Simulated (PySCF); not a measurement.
**C4H5FNOS (doublet): density, localisation and related maps**

```
atom    x (Å)    y (Å)    z (Å)
   N  -2.5580  -0.9359   0.1126
   C  -1.7017  -0.5127  -0.5175
   C  -0.5734   0.0630  -1.2205
   C   0.2450   0.9050  -0.2936
   S  -0.3427   2.5096   0.0668
   O   1.0354   0.3715   0.7075
   C   0.9923  -0.9723   0.9817
   F   1.5798  -1.7001  -0.0252
   H  -0.9502   0.6988  -2.0265
   H   0.0312  -0.7425  -1.6507
   H   0.6753   2.8146   0.8691
   H  -0.0291  -1.3651   1.0942
   H   1.5918  -1.1334   1.8844
```

Geometry: GFN2-xTB.

Computed with UKS B3LYP, pcH-1 on C F H N O S, non-relativistic, mean-field spin-orbit, GIAO (PySCF 2.14.0, density-fitted response routines).

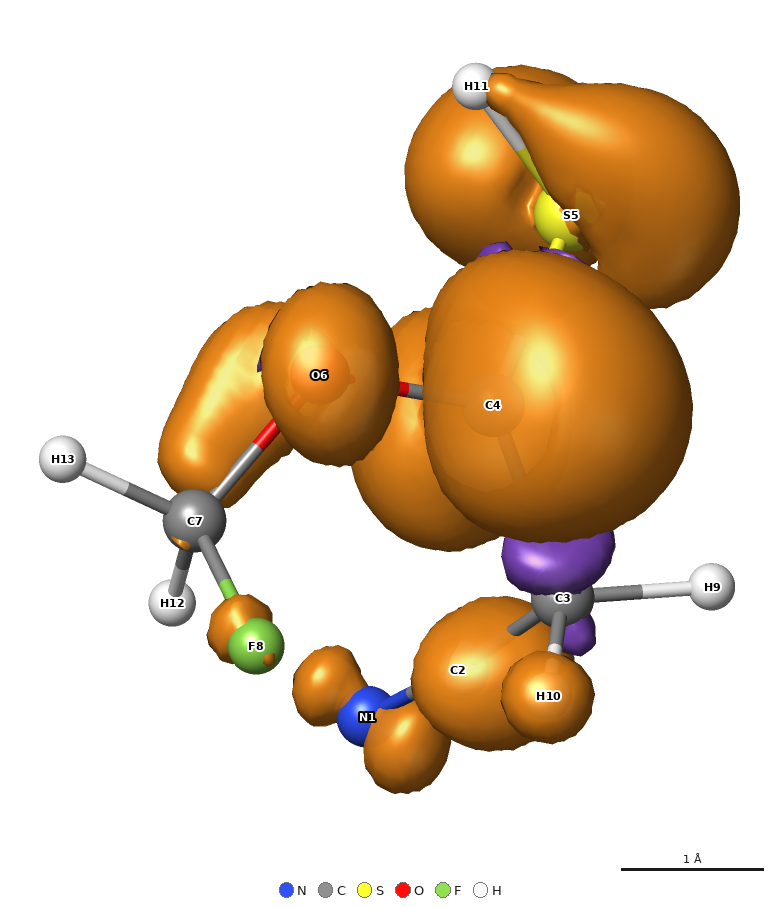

Figure 1. Isosurfaces of the spin density (α minus β) at +0.015 (orange) and −0.015 e/Å³ (purple), seen at a tilt.

### Describe the spin distribution.

The unpaired spin (1 electron) lies mostly on C4 (about 0.6), S5 (about 0.2) and O6 (about 0.1), in electrons by Hirshfeld's partition.

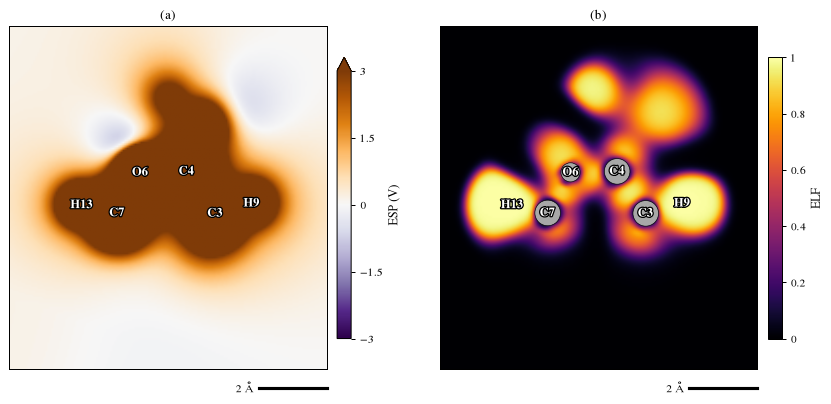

Figure 2. (a) electrostatic potential; (b) ELF on the plane of atoms O6, C7 and H13. Grey discs cover the atomic cores in the ELF map.

### Read the bonding off the picture.

- Atoms in the plane: C, O and H.
- C–O (1.37 Å): the ELF peaks at about 0.90 between the atoms: a shared but strongly polarised pair.
- C–H (1.09 Å): the ELF climbs to about 1 towards the hydrogen, as it does in any bond to H (an ordinary covalent bond to hydrogen).
- C–C (1.50 Å): the ELF peaks at about 0.95 between the atoms (localised, covalent bonding).
- The ELF also peaks beside O6 and S5, away from the bonds: non-bonding electrons, paired or unpaired.
- In this plane, outside the dense part of the molecule, the potential is most negative (−0.7 V) near O6.

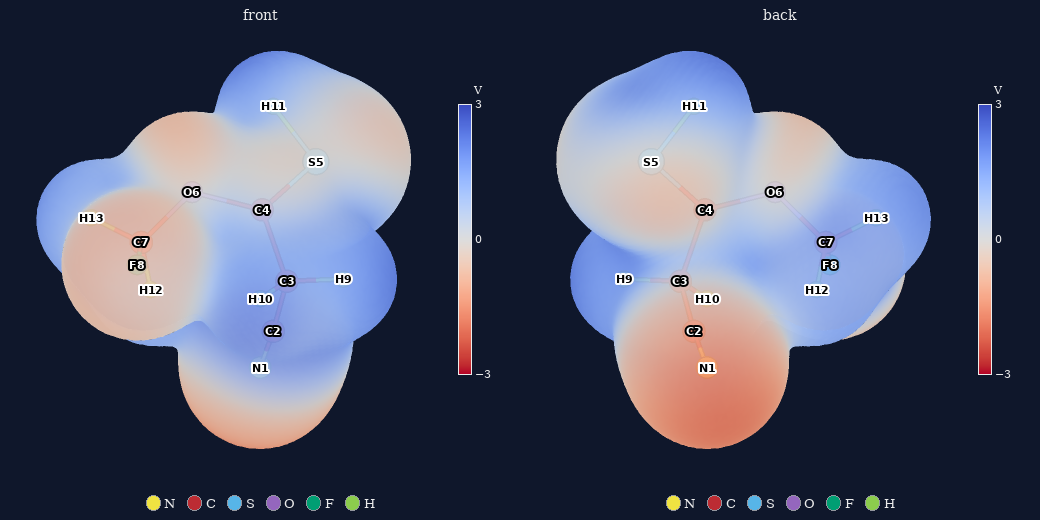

Figure 3. The molecular electrostatic potential painted on the density surface at 0.004 e/bohr³, seen from the front and from behind; the colour scale runs from red (negative) to blue (positive).

### Where is the surface potential most negative and most positive?

The most negative region (about −1.9 V) lies over N1, the most positive (about +2.1 V) over H9 and H11. N1 is a likely acceptor of a hydrogen bond.

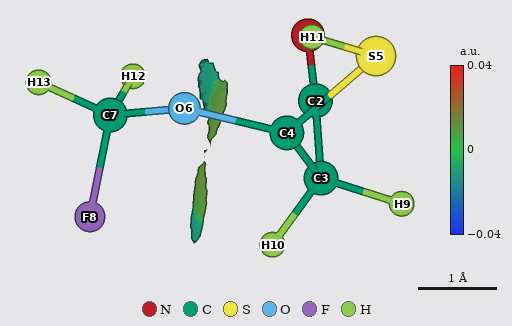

Figure 4. Non-covalent interaction (NCI) plot: the surface where the reduced density gradient is 0.4, for densities under 0.05 a.u., coloured by sign(λ₂)ρ; seen from one side.

### Identify the weak interactions.

- Between H12 on one side and C2 and N1 on the other: a weak contact, attractive (blue-green) on one side and crowded (olive to red) on the other
- Near H10, F8 and C3: mostly steric crowding (olive to red)

Run time: the PySCF run behind this (13 atoms in its input) took 81 s of wall time on one thread of Arm Neoverse V1, with a peak memory of 0.97 GiB. The host was shared, so the time is rough.
